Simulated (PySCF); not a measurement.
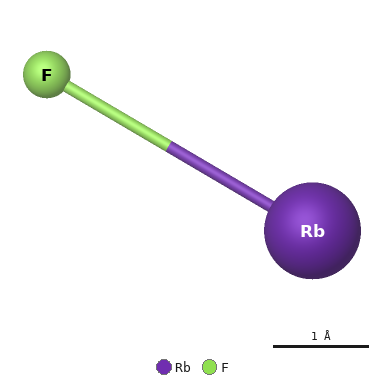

A diatomic species, drawn at its revPBE/3-21G (UKS) bond length. State: charge +1, doublet. Singly occupied orbitals: π↑. Program: PySCF 2.14.0; non-relativistic.

Give the equilibrium distance, the harmonic wavenumber and the dissociation energy to ground-configuration atoms with CCSD/3-21G (UHF); HF/3-21G (UHF); MP2/3-21G (UHF); PBE/3-21G (UKS); r2SCAN/3-21G (UKS); revPBE/3-21G (UKS).

The species is RbF(+).

| level | r_e (Å) | ω_e (cm⁻¹) | D_e (eV) |
| --- | --- | --- | --- |
| CCSD/3-21G (UHF) | 3.227 | 85 | 0.19 |
| HF/3-21G (UHF) | 3.244 | 78 | 0.15 |
| MP2/3-21G (UHF) | 3.231 | 85 | 0.19 |
| PBE/3-21G (UKS) | 3.212 | 93 | 0.28 |
| r2SCAN/3-21G (UKS) | 3.210 | 84 | 0.22 |
| revPBE/3-21G (UKS) | 3.275 | 95 | 0.28 |
